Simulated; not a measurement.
# Single-point calculation, with input and output: Ni (part 1 of 3)

Ni (slab, 5 atoms in the cell), computed with DFT, LDA, dispersion d4, plane waves, PAW, spin-polarised.

Figures and captions count atoms from 1; the log counts them from 0 in places.

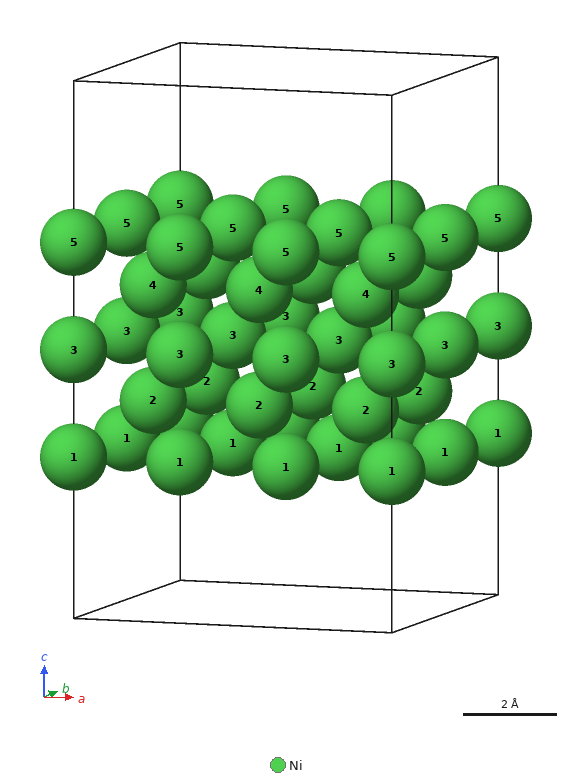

**Figure 1.** The structure as given in the input (spheres-only view of the 3 × 2 repeat of the cell, with the vacuum cut short, seen slightly off an axis; atoms are numbered from 1 in the order of the input).

## Input
```yaml
crystal:
  lattice:
    - [2.4218354203, 0.0, 0.0]
    - [0.0, 3.4249924972, 0.0]
    - [0.0, 0.0, 17.6578]
  atoms:
    - { symbol: Ni, position: [0.0, 0.0, 0.36810973], spin: 1.0 }
    - { symbol: Ni, position: [0.5, 0.5, 0.4290431818], spin: 1.0 }
    - { symbol: Ni, position: [0.0, 0.0, 0.5000000499], spin: 1.0 }
    - { symbol: Ni, position: [0.5, 0.5, 0.5709568628], spin: 1.0 }
    - { symbol: Ni, position: [0.0, 0.0, 0.63189027], spin: 1.0 }
magnetization:
  spin_polarized: true
kpoints:
  mp_grid: { grid: [15, 11, 1] }
scf:
  occupations: { method: methfessel_paxton, width: 0.025 }
hamiltonian:
  xc: lda
  pseudopotentials: { kind: paw }
  dispersion: d4
output:
  forces: true
  stress: true
  eigenvalues: true
  write_density: true
  write_potential: true
  elf: true
  volumetric_format: npy
efield:
  axis: 3
  amplitude: 0
  dipole_correction: true
```

Machine: 3 threads of Intel Xeon (Granite Rapids), 64 GiB of memory available, shared host.

Launch command:
```bash
dft run input.yaml --threads 3 --pin off --max-ram 9216MiB --backend cpu --events-out ev --progress --plain --runs-dir out
```

## What the program printed
```
Warning: the engine holds no damping parameters fitted to this dispersion correction and functional, so the run takes those fitted to pbe (hamiltonian.dispersion, under Limitations)
Engine: dft, x86_64-unknown-linux-gnu
Pseudopotentials: kind: paw
Pseudopotential: Ni, paw, valence charge 18, recommended cutoff 420 eV (normal), Ni.paw
Functional definition: SPW92
  exchange = slater_x
  correlation = pw_c
Crystal: 5 atoms, lattice volume = 146.467 Å³
Basis set: ecut = 420 eV, 2805 PW (Γ)
Bands: 57, of which v1, the nominal top of the filled ones, is band 45 counted from 1 (44 counted from 0)
Symmetry: 4 space group operations
k-points: 48 of 165
Non-local potential: Ni, projectors of the file, l = 0: 3, l = 1: 2, l = 2: 3, l = 3: 1
PAW form: soft (Blöchl's): semilocal exchange-correlation on the pseudo side does not see the compensation charge
PAW frozen core: Ni, regenerated for the run's functional, and the local potential with it (the file was generated under x = pbe(κ = 0.804, μ = 0.2195149727645171), c = pbe(β = 0.06672455060314922))
PAW one-centre angular grid: Ni, 590 points (default); XC on 64 Gauss nodes
Initial density: superposition of atomic densities (neutral atoms: chi_scale 0, normalization atom)
Starting moments: Σ|m| = 5 μB on 5 of 5 sites
Initial wavefunctions: pseudopotential atomic-orbital guess
Functional: x = slater, c = lda
```

The run behind this (5 atoms in its input) took 74 s of wall time on 3 threads of Intel Xeon 6975P-C (Granite Rapids). The machine was shared with other jobs. The program was a development build.
